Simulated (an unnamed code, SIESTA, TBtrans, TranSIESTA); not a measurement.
# Green-function transport: two Au(111) faces with their outer planes 3.9 Å apart, part 2 of 5

A study of how the conductance of two Au(111) faces with their outer planes 3.9 Å apart changes with the level of theory. The current runs along the third cell vector; the first and last atoms are layers of the leads.

SIESTA 5.4.2, TranSIESTA 5.4.2, TBtrans 5.4.2 and the unnamed code; PBE, numerical atomic orbitals (DZP), PseudoDojo norm-conserving files converted to PSML; other levels are named step by step (the session's first sound run).

So far. Step 2 (Bulk run of the lead): SIESTA lists orbital radii in bohr. The longest on the lead's atoms, 6.13 bohr, is 3.24 Å, so two such orbitals overlap up to 6.49 Å; the nearest atoms of layers two apart are 9.78 Å apart. The projectors of the pseudopotentials let the Hamiltonian reach a little farther than the overlap.

## Step 3: Self-consistent junction, 0 V, case PBE, DZP

This step: PBE, numerical atomic orbitals (DZP), PseudoDojo norm-conserving files converted to PSML; open system by non-equilibrium Green functions (TranSIESTA 5.4.2).

Now the junction itself. A periodic cycle gives a start, then the density is found from Green functions with open boundaries, summed on a complex contour that starts below the deepest valence shell.

The input, DEV.fdf:

```
SystemLabel DEV
NumberOfAtoms 12
NumberOfSpecies 1
%block ChemicalSpeciesLabel
  1 79 Au
%endblock ChemicalSpeciesLabel
LatticeConstant 1.0 Ang
%block LatticeVectors
  2.948635 0.000000 0.000000
  1.474318 2.553593 0.000000
  0.000000 0.000000 30.383057
%endblock LatticeVectors
AtomicCoordinatesFormat Ang
%block AtomicCoordinatesAndAtomicSpecies
  0.000000 0.000000 1.203775 1
  1.474318 0.851198 3.611326 1
  2.948635 1.702395 6.018877 1
  0.000000 0.000000 8.426427 1
  1.474318 0.851198 10.833978 1
  2.948635 1.702395 13.241528 1
  0.000000 0.000000 17.141528 1
  1.474318 0.851198 19.549079 1
  2.948635 1.702395 21.956630 1
  0.000000 0.000000 24.364180 1
  1.474318 0.851198 26.771731 1
  2.948635 1.702395 29.179282 1
%endblock AtomicCoordinatesAndAtomicSpecies
XC.Functional GGA
XC.Authors PBE
PAO.BasisSize DZP
PAO.EnergyShift 0.01 Ry
PAO.SplitNorm 0.15
Mesh.Cutoff 300 Ry
ElectronicTemperature 300 K
Spin non-polarized
MaxSCFIterations 200
SCF.MustConverge true
SCF.DM.Tolerance 0.002
SCF.H.Tolerance 0.03 eV
TS.SCF.DM.Tolerance 0.0001
TS.SCF.H.Tolerance 2.205e-04 Ry
SCF.Mixer.Method Pulay
SCF.Mixer.Weight 0.05
SCF.Mixer.History 10
WriteMullikenPop 1
%block kgrid.MonkhorstPack
  10 0 0 0.0
  0 10 0 0.0
  0 0 2 0.0
%endblock kgrid.MonkhorstPack
%block TS.Elecs
  Left
  Right
%endblock TS.Elecs
%block TS.Elec.Left
  HS ELEC.TSHS
  DM-init bulk
  chemical-potential Left
  semi-inf-direction -A3
  electrode-position 1
  bulk true
  Eta 0.0001 eV
  Out-of-core true
  tbt.Out-of-core false
%endblock TS.Elec.Left
%block TS.Elec.Right
  HS ELEC.TSHS
  DM-init bulk
  chemical-potential Right
  semi-inf-direction +A3
  electrode-position end -1
  bulk true
  Eta 0.0001 eV
  Out-of-core true
  tbt.Out-of-core false
%endblock TS.Elec.Right
%block TS.ChemPots
  Left
  Right
%endblock TS.ChemPots
%block TS.ChemPot.Left
  mu V/2
  contour.eq
    begin
      C-Left
      T-Left
    end
%endblock TS.ChemPot.Left
%block TS.Contour.C-Left
  part circle
  from -130.0 eV + V/2 to -10 kT + V/2
  points 40
  method g-legendre
%endblock TS.Contour.C-Left
%block TS.Contour.T-Left
  part tail
  from prev to inf
  points 10
  method g-fermi
%endblock TS.Contour.T-Left
%block TS.ChemPot.Right
  mu -V/2
  contour.eq
    begin
      C-Right
      T-Right
    end
%endblock TS.ChemPot.Right
%block TS.Contour.C-Right
  part circle
  from -130.0 eV - V/2 to -10 kT - V/2
  points 40
  method g-legendre
%endblock TS.Contour.C-Right
%block TS.Contour.T-Right
  part tail
  from prev to inf
  points 10
  method g-fermi
%endblock TS.Contour.T-Right
TS.Elecs.Neglect.Principal true
TS.Contours.Eq.Pole 2.5 eV
%block TS.Contours.nEq
  neq
%endblock TS.Contours.nEq
%block TS.Contour.nEq.neq
  part line
  from -|V|/2 - 5 kT to |V|/2 + 5 kT
  delta 0.02 eV
  method mid-rule
%endblock TS.Contour.nEq.neq
Diag.ParallelOverK true
SaveElectrostaticPotential true
DM.UseSaveDM true
SolutionMethod transiesta
TS.Voltage 0 eV
TS.SCF.dQ.Converge false
TS.Contours.nEq.Eta 0.005 eV
```

On the command line:

```sh
$ OMP_NUM_THREADS=1 mpirun -n 4 siesta DEV.fdf > dzp.scf0.out
```

The log of the run:

```text
[set-up: chosen lines alone; mixer, timer, moment and ruler lines and repeats of a warning are left out throughout]
                           *  WELCOME TO SIESTA  *
reinit: Reading from file DEV.fdf
reinit: System Label: DEV
Semicore shell(s) with  8 electrons included in the valence for Au
# WARNING: This information might be incomplete!
siesta: System type = bulk
initatomlists: Number of atoms, orbitals, and projectors:     12   228   300
redata: Spin configuration                          = none
redata: Mesh Cutoff                                 =   300.0000 Ry
redata: Max. number of SCF Iter                     =      200
Total number of electrons:   228.000000
siesta: k-grid: Number of k-points = 116
Electrode: Left has very few k-points in the semi-infinite direction, at least 20 is recommended.
ts: Voltage                                         =    0.0000 Volts
ts: Electronic temperature                          =  300.000000 K
ts: Solution method                                 =    BTD
ts:           >> Electrodes <<
ts: >> Left
ts:   Semi-infinite direction for electrode         = negative wrt. E3
ts:   Chemical shift                                =    0.000000 eV
ts:   Electronic temperature                        =  300.000000 K
ts:   Bulk H, S in electrode region                 =    T
ts: >> Right
ts:   Semi-infinite direction for electrode         = positive wrt. E3
ts:   Chemical shift                                =    0.000000 eV
ts:   Electronic temperature                        =  300.000000 K
ts:   Bulk H, S in electrode region                 =    T
ts:            >> Residual contour <<
ts:    Number of poles                              =   16
ts:          >> Equilibrium contour <<
 Left principal cell is perfect!
 Right principal cell is perfect!
Attempting to read DM, EDM from TSDE file... Failed...
Attempting to read DM from file... Failed...
transiesta: Initialization run using siesta
InitMesh: MESH = 30 x 30 x 320 = 288000
InitMesh: Mesh cutoff (required, used) =   300.000   306.577 Ry
[...]
iscf     Eharris(eV)        E_KS(eV)     FreeEng(eV)     dDmax    Ef(eV) dHmax(eV)
   scf:    1   -48227.751264   -48320.074371   -48320.093380  1.902276  0.552966 47.987684
   scf:    2   -47790.630725   -48181.146765   -48181.156146  0.428736  1.305392223.698382
   scf:    3   -48397.969660   -48333.299607   -48333.313803  0.247729  0.399419 68.032473
   scf:    4   -48307.466833   -48340.888610   -48340.905249  0.906904 -2.440395 51.908829
   scf:    5   -48352.014199   -48346.623714   -48346.637521  0.044552 -2.317568 45.285392
   scf:    6   -48350.963957   -48349.582474   -48349.593352  0.120599 -2.364060 59.269056
   scf:    7   -48368.918111   -48360.055456   -48360.063244  0.062724 -2.596135 38.667475
   scf:    8   -48371.389449   -48374.933601   -48374.947272  0.416571 -2.578928 17.294537
   scf:    9   -48374.895616   -48374.937858   -48374.951111  0.021831 -2.598649 18.222753
   scf:   10   -48375.860512   -48375.417206   -48375.430139  0.014798 -2.621796 15.796682
   scf:   11   -48373.283274   -48376.129724   -48376.139944  0.157971 -2.840642  9.664678
   scf:   12   -48376.518167   -48376.341752   -48376.352441  0.022790 -2.870377  7.930393
   scf:   13   -48376.044333   -48376.598555   -48376.609709  0.043791 -2.771527  6.210829
   scf:   14   -48376.558531   -48376.578929   -48376.590142  0.002190 -2.767131  6.530462
   scf:   15   -48376.737542   -48376.753299   -48376.764849  0.019764 -2.814093  0.368919
   scf:   16   -48376.709736   -48376.738099   -48376.750007  0.015593 -2.877930  0.911647
   scf:   17   -48376.747266   -48376.754875   -48376.766145  0.020876 -2.871095  0.381078
   scf:   18   -48376.751684   -48376.755156   -48376.766625  0.006671 -2.872607  0.309365
   scf:   19   -48376.752691   -48376.755386   -48376.766684  0.005658 -2.875752  0.330687
   scf:   20   -48376.756177   -48376.756087   -48376.767445  0.002249 -2.876870  0.030933
   scf:   21   -48376.756079   -48376.756086   -48376.767452  0.000249 -2.876599  0.004857
SCF Convergence by DM+H criterion
max |DM_out - DM_in|         :     0.0002490380
max |H_out - H_in|      (eV) :     0.0048571275
SCF cycle converged after 21 iterations
[...]
*  WELCOME TO TRANSIESTA  *
[...]
transiesta: Initializing bulk DM in electrodes.
[...]
transiesta: Charge distribution, target =    228.00000
Total charge                  [Q]  :    228.01151
Device                        [D]  :    113.57238
Left                          [E1] :    56.57919
Left                 / device [C1] :     0.42997
Right                         [E2] :    56.57919
Right                / device [C2] :     0.42997
Other                         [O]  :      0.42081
Excess charge                [dQ]  :  1.15069E-02
ts-q:         D        E1        C1        E2        C2         dQ
ts-q:   113.619    56.579     0.430    56.579     0.432  0.600E-01
[...]
iscf     Eharris(eV)        E_KS(eV)     FreeEng(eV)     dDmax    Ef(eV) dHmax(eV)
ts-scf:    1   -55706.873501   -55706.688624   -55706.688624  0.010517 -2.876599  2.030352
ts-q:   113.377    56.579     0.413    56.579     0.406 -0.225E+00
ts-scf:    2   -55702.155250   -55705.375264   -55705.375264  0.055474 -2.876599  8.041736
ts-q:   113.573    56.579     0.426    56.579     0.426  0.485E-02
ts-scf:    3   -55707.557681   -55706.470877   -55706.470877  0.045697 -2.876599  0.142551
ts-q:   113.573    56.579     0.426    56.579     0.426  0.408E-02
ts-scf:    4   -55706.453851   -55706.462818   -55706.462818  0.000646 -2.876599  0.103238
ts-q:   113.570    56.579     0.424    56.579     0.424 -0.280E-02
ts-scf:    5   -55706.339853   -55706.405330   -55706.405330  0.001182 -2.876599  0.084624
ts-q:   113.570    56.579     0.424    56.579     0.424 -0.191E-02
ts-scf:    6   -55706.419356   -55706.411839   -55706.411839  0.000457 -2.876599  0.061355
ts-q:   113.580    56.579     0.424    56.579     0.425  0.862E-02
ts-scf:    7   -55706.477548   -55706.439745   -55706.439745  0.004153 -2.876599  0.303075
ts-q:   113.575    56.579     0.424    56.579     0.424  0.129E-02
ts-scf:    8   -55706.357354   -55706.402695   -55706.402695  0.002157 -2.876599  0.063399
ts-q:   113.573    56.579     0.424    56.579     0.424 -0.445E-03
ts-scf:    9   -55706.392516   -55706.398591   -55706.398591  0.000526 -2.876599  0.014579
mix: Pulay -- inversion failed, > SVD [rank/size] 6 / 8
ts-q:   113.573    56.579     0.424    56.579     0.424 -0.448E-03
ts-scf:   10   -55706.396848   -55706.397722   -55706.397722  0.000099 -2.876599  0.002234
SCF Convergence by DM+H criterion
max |DM_out - DM_in|         :     0.0000994019
max |H_out - H_in|      (eV) :     0.0022341023
     Q(TS) - Q(dev)          :    -0.0004482792
SCF cycle converged after 10 iterations
[...]
siesta: E_KS(eV) =           -48376.7690
[...]
Max    0.116899    constrained
[...]
Max    0.116899    constrained
[...]
transiesta: Charge distribution, target =    228.00000
Total charge                  [Q]  :    227.99955
Device                        [D]  :    113.57321
Left                          [E1] :    56.57919
Left                 / device [C1] :     0.42358
Right                         [E2] :    56.57919
Right                / device [C2] :     0.42358
Other                         [O]  :      0.42081
Excess charge                [dQ]  : -4.48279E-04
[...]
siesta: Final energy (eV):
siesta:  Band Struct. =   -7790.896927
siesta:       Kinetic =   13864.370717
siesta:       Hartree =   12709.559119
siesta:         Edftu =       0.000000
siesta:       Eso     =       0.000000
siesta:    Ext. field =       0.000000
siesta:         Exch. =   -8004.083727
siesta:         Corr. =    -494.190393
siesta:     Bulk bias =       0.000000
siesta:   Exch.-corr. =   -8498.274120
siesta:  Ion-electron =  -40977.499131
siesta:       Ion-ion =  -25474.925540
siesta:       Ekinion =       0.000000
siesta: D3 dispersion =       0.000000
siesta:         Total =  -48376.768955
ts:         E-dN  =       0.000000
ts:     Band Stru =   -3888.652200
ts:       Kinetic =    6939.341119
ts:      Ion-elec =  -41382.098300
ts:         Total =  -55706.397722
siesta:         Fermi =      -2.876599
siesta: Atomic forces (eV/Ang):
siesta:      1   -0.000000    0.000000    0.006758
siesta:      2   -0.000000   -0.000001    0.005594
siesta:      3    0.000000    0.000000    0.004698
siesta:      4    0.000001    0.000000    0.051318
siesta:      5   -0.000001   -0.000000   -0.114684
siesta:      6   -0.000002   -0.000001    0.116899
siesta:      7    0.000003    0.000001   -0.116896
siesta:      8   -0.000001   -0.000001    0.114678
siesta:      9    0.000001    0.000001   -0.051329
siesta:     10    0.000000    0.000000   -0.004684
siesta:     11   -0.000001   -0.000001   -0.005595
siesta:     12    0.000000    0.000001   -0.006758
siesta: ----------------------------------------
siesta:    Tot    0.000000   -0.000000   -0.000002
[...]
WARNING: BASIS_ENTHALPY and BASIS_HARRIS_ENTHALPY files are deprecated. They will be removed in future releases.
[...]
Mulliken Atomic Populations:
Atom #   charge [q] valence [e]  Species
     1    -0.000013   19.000013  Au
     2     0.000029   18.999971  Au
     3    -0.001398   19.001398  Au
     4     0.003509   18.996491  Au
     5     0.001075   18.998925  Au
     6    -0.002982   19.002982  Au
     7    -0.002974   19.002974  Au
     8     0.001076   18.998924  Au
     9     0.003507   18.996493  Au
    10    -0.001396   19.001396  Au
    11     0.000029   18.999971  Au
    12    -0.000013   19.000013  Au
--------------------
 Total     0.000448
[...]
Job completed
Job completed
```

Numbers from this step:

- orbitals: 228
- excess charge of the open region: -4.48e-4 e

The potential energy less E_F, planar mean oscillates, so the rows of the table below give means over windows of 2.42 Å about each position, cut where the curve ends. Its maxima inside the range that stand out by 2 % of the span (Å: eV): 2.4: 0.940, 4.8: 0.945, 7.2: 0.971, 9.6: 0.954, 12.1: 0.946, 15.2: 4.63, 18.3: 0.945, 20.8: 0.954, 23.2: 0.971, 25.5: 0.945, 27.9: 0.889. Its minima: 1.2: -30.2, 3.6: -30.3, 6.0: -30.2, 8.5: -30.2, 10.8: -30.3, 13.2: -30.1, 17.2: -30.1, 19.6: -30.3, 22.0: -29.8, 24.4: -30.2, 26.8: -30.3, 29.1: -30.2.

Electrostatic, planar mean. Table of potential energy less E_F, planar mean by z; means over each step:

| z (Å) | potential energy less E_F, planar mean (eV) |
| --- | --- |
| 1.21 | -11.8 |
| 3.63 | -11.8 |
| 6.05 | -11.8 |
| 8.47 | -11.7 |
| 10.89 | -11.9 |
| 13.31 | -11.5 |
| 15.73 | -0.810 |
| 18.15 | -11.9 |
| 20.57 | -12.0 |
| 22.99 | -11.9 |
| 25.41 | -12.0 |
| 27.83 | -12.0 |
| 30.25 | -14.8 |

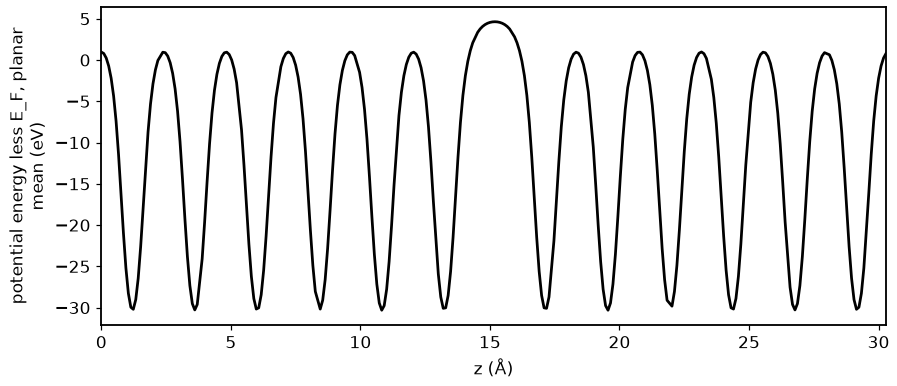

Potential energy less E_F, planar mean against z.

The open region is not held to a fixed charge; it ends 4.5e-4 electron under neutrality, which is small.

## Step 4: Transmission at zero bias, case PBE, DZP

This step: PBE, numerical atomic orbitals (DZP), PseudoDojo norm-conserving files converted to PSML; open system by non-equilibrium Green functions (TBtrans 5.4.2).

T(E) comes from the Green function of the saved Hamiltonian with both leads attached, energy by energy.

The input, TBT.fdf:

```
TS.Voltage 0 eV
%block TBT.k
  18 0 0 0.0
  0 18 0 0.0
  0 0 1 0.0
%endblock TBT.k
%block TBT.Contour.line
  from -1.02 eV to 1.02 eV
  delta 0.04 eV
  method mid-rule
%endblock TBT.Contour.line
TBT.T.Bulk true
TBT.DOS.Gf true
TBT.T.Eig 0
TBT.Elecs.Eta 0.0001 eV
%include DEV.fdf
```

On the command line:

```sh
$ OMP_NUM_THREADS=1 mpirun -n 4 tbtrans TBT.fdf > dzp.tbt0.out
```

The log of the run:

```text
[set-up: chosen lines alone; mixer, timer, moment and ruler lines and repeats of a warning are left out throughout]
                           *  WELCOME TO TBtrans  *
reinit: Reading from file TBT.fdf
reinit: System Label: DEV
tbt: Number of transport k-points = 164
tbt: Electronic temperature (reference)             =  300.0000 K
tbt: No applied bias
tbt:           >> Electrodes <<
tbt: >> Left
tbt:   Chemical shift                               =    0.000000 eV
tbt:   Electronic temperature                       =  300.000000 K
tbt:   Electrode self-energy imaginary Eta          =  0.1000E-03 eV
tbt: >> Right
tbt:   Chemical shift                               =    0.000000 eV
tbt:   Electronic temperature                       =  300.000000 K
tbt:   Electrode self-energy imaginary Eta          =  0.1000E-03 eV
ts:              >> TBtrans contour <<
 Left principal cell is perfect!
 Right principal cell is perfect!
Region (6): [A]-device
  [ 4 -- 9 ]
  [ 1 -- 3 ]
  [ 4 -- 5 ]
  [ 10 -- 12 ]
  [ 8 -- 9 ]
Region (5): [TRI] device region
tbt: Estimated file size of DEV.TBT.nc: 7.379 MB
[...]
Currents (ensure entire Fermi function window):
Left -> Right, V [V] / I [A]:  0.00000     V /  0.00000     A
Left -> Right, V [V] / P [W]:  0.00000     V /  0.00000     W
```

This step gave:

```yaml
transmission_at_the_fermi_level: 0.2514
open_channels_of_the_lead: 0.8053
conductance: 0.2515 G₀
conductance_per_area: 2.59e14 S/m²
thermopower: -2.216 μV/K
```

One spin. Transmission against energy, zero at the Fermi level:

| energy (eV) | transmission |
| --- | --- |
| -1.000 | 0.201 |
| -0.840 | 0.209 |
| -0.680 | 0.220 |
| -0.520 | 0.230 |
| -0.400 | 0.238 |
| -0.240 | 0.249 |
| -0.200 | 0.251 |
| -0.080 | 0.245 |
| 0.000 | 0.251 |
| 0.080 | 0.258 |
| 0.240 | 0.271 |
| 0.400 | 0.284 |
| 0.440 | 0.286 |
| 0.520 | 0.274 |
| 0.680 | 0.285 |
| 0.840 | 0.281 |
| 1.000 | 0.296 |

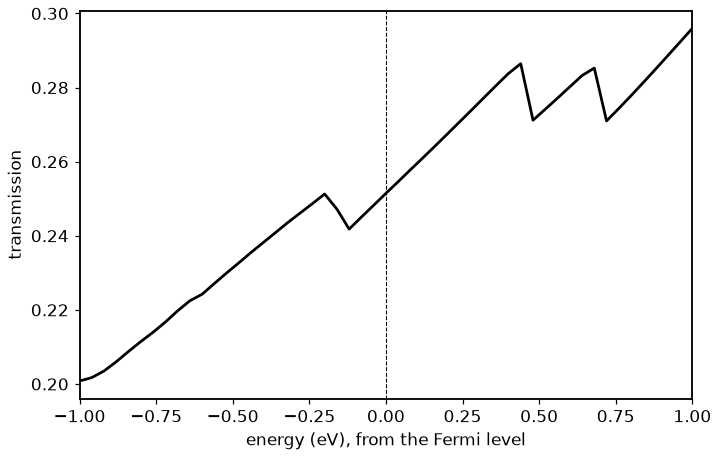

Transmission against energy.

At the mean Fermi level; k in fractions of b1, b2. Transmission by k, the first 40 of 164 rows:

| k1 | k2 | weight | t |
| --- | --- | --- | --- |
| -0.4444 | -8.26e-18 | 0.006173 | 0.1477 |
| -0.3889 | -1.18e-17 | 0.006173 | 0.2749 |
| -0.3333 | -2.20e-17 | 0.006173 | 0.2979 |
| -0.2778 | 1.34e-17 | 0.006173 | 0.344 |
| -0.2222 | -4.13e-18 | 0.006173 | 0.4257 |
| -0.1667 | -1.10e-17 | 0.006173 | 0.5554 |
| -0.1111 | -2.07e-18 | 0.006173 | 0.7555 |
| -0.05556 | -1.03e-18 | 0.006173 | 4.16e-8 |
| 0 | 0 | 0.003086 | 2.07e-9 |
| 0.5 | 1.20e-17 | 0.003086 | 0.08525 |
| -0.4444 | 0.05556 | 0.006173 | 0.07284 |
| -0.3889 | 0.05556 | 0.006173 | 0.2419 |
| -0.3333 | 0.05556 | 0.006173 | 0.2879 |
| -0.2778 | 0.05556 | 0.006173 | 0.3161 |
| -0.2222 | 0.05556 | 0.006173 | 0.3736 |
| -0.1667 | 0.05556 | 0.006173 | 0.4697 |
| -0.1111 | 0.05556 | 0.006173 | 0.6166 |
| -0.05556 | 0.05556 | 0.006173 | 0.8225 |
| 0 | 0.05556 | 0.006173 | 4.16e-8 |
| 0.05556 | 0.05556 | 0.006173 | 4.16e-8 |
| 0.1111 | 0.05556 | 0.006173 | 0.8225 |
| 0.1667 | 0.05556 | 0.006173 | 0.6166 |
| 0.2222 | 0.05556 | 0.006173 | 0.4697 |
| 0.2778 | 0.05556 | 0.006173 | 0.3736 |
| 0.3333 | 0.05556 | 0.006173 | 0.3161 |
| 0.3889 | 0.05556 | 0.006173 | 0.2879 |
| 0.4444 | 0.05556 | 0.006173 | 0.2419 |
| 0.5 | 0.05556 | 0.006173 | 0.07283 |
| -0.4444 | 0.1111 | 0.006173 | 7.86e-13 |
| -0.3889 | 0.1111 | 0.006173 | 0.04478 |
| -0.3333 | 0.1111 | 0.006173 | 0.2661 |
| -0.2778 | 0.1111 | 0.006173 | 0.3026 |
| -0.2222 | 0.1111 | 0.006173 | 0.3314 |
| -0.1667 | 0.1111 | 0.006173 | 0.3921 |
| -0.1111 | 0.1111 | 0.006173 | 0.4872 |
| -0.05556 | 0.1111 | 0.006173 | 0.6166 |
| 0 | 0.1111 | 0.006173 | 0.7555 |
| 0.05556 | 0.1111 | 0.006173 | 0.8225 |
| 0.1111 | 0.1111 | 0.006173 | 0.7555 |
| 0.1667 | 0.1111 | 0.006173 | 0.6166 |

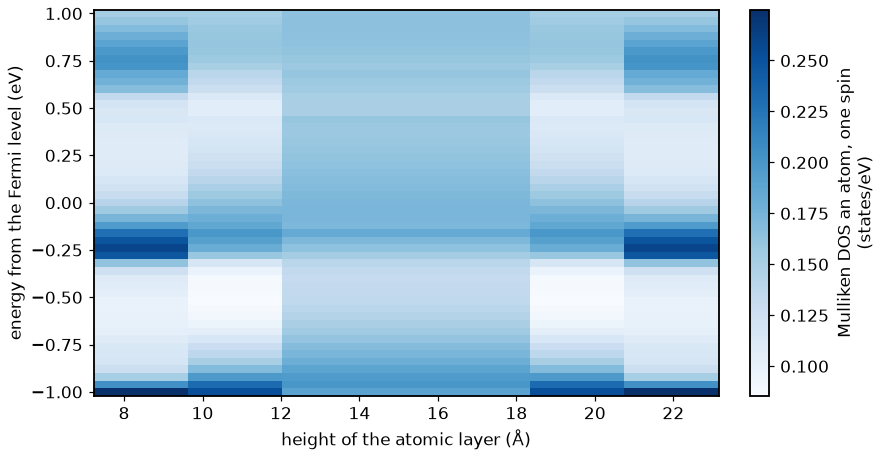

Mulliken DOS an atom, one spin over height of the atomic layer and energy from the Fermi level.

One spin. Open channels of the lead against energy, zero at the Fermi level:

| energy (eV) | open channels of the lead |
| --- | --- |
| -1.000 | 0.669 |
| -0.800 | 0.670 |
| -0.600 | 0.676 |
| -0.400 | 0.713 |
| -0.200 | 0.824 |
| 0.000 | 0.805 |
| 0.200 | 0.805 |
| 0.400 | 0.805 |
| 0.600 | 0.861 |
| 0.800 | 0.879 |
| 1.000 | 0.879 |

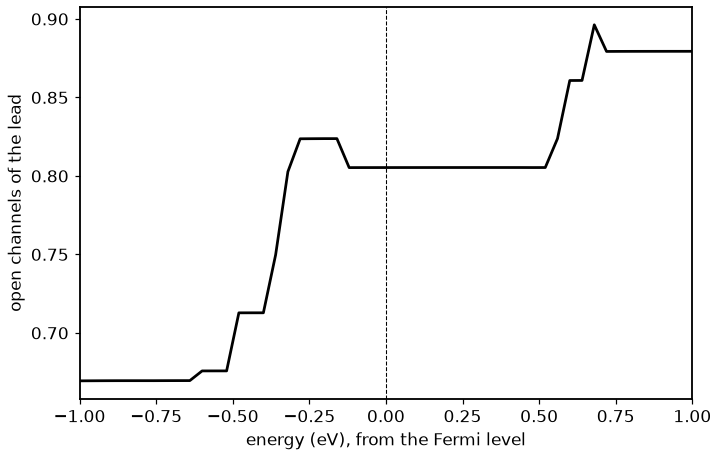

Open channels of the lead against energy.

The density of states, device has structure finer than the step of the table below, so its rows give means over 0.2 eV, whole bins alone (the curve runs from -1 to 1 eV). Peaks (eV: height): -0.20: 1.22, 0.80: 1.04.

One spin; device region. Density of states, device against energy, zero at the Fermi level; means over each step:

| energy (eV) | density of states, device (states/eV) |
| --- | --- |
| -0.8 | 0.866 |
| -0.6 | 0.680 |
| -0.4 | 0.721 |
| -0.2 | 1.16 |
| 0.0 | 0.964 |
| 0.2 | 0.810 |
| 0.4 | 0.762 |
| 0.6 | 0.873 |
| 0.8 | 1.02 |

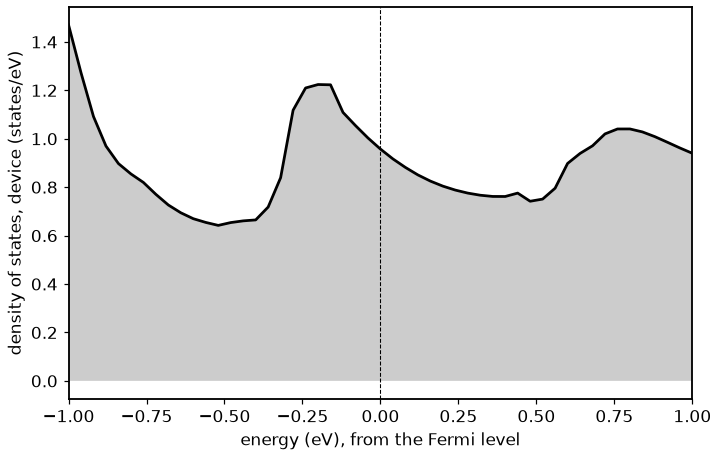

Density of states, device against energy.

The conductance is 0.251 G0. The thermopower is negative, since T(E) rises through the Fermi level. By hand: With G0 = 2e²/h = 77.48 µS, G = 0.251 × 77.48 µS = 19.5 µS, a resistance of 51.3 kΩ a cell. Mott's formula S = −(π²k²T/3e) d ln T/dE has the factor 7.33 µV/K × eV at 300 K; T(−0.05 eV) = 0.2474 and T(+0.05 eV) = 0.2554 give a slope of 0.317 per eV and S ≈ -2.32 µV/K, against -2.22 from the full integral. Per area that is a resistance of 0.00386 Ω µm², or 2.66 fΩ m² once the contact resistance of the lead's 0.8054 channels (thermal mean) is taken off.

(Part 2 of 5 ends here.)

[Logs are printed without paths, hosts, clocks, repeated set-up lines and the standing remarks that a program may print on its own settings, such as how far it seeks lower states.]

[Hosts, paths, dates, database ids (printed as entryN), source tags and the programs' standing remarks are cut or masked in the printed files.]

[The hand estimate by Mott's formula is printed only where it lies within 25 % of the full integral.]
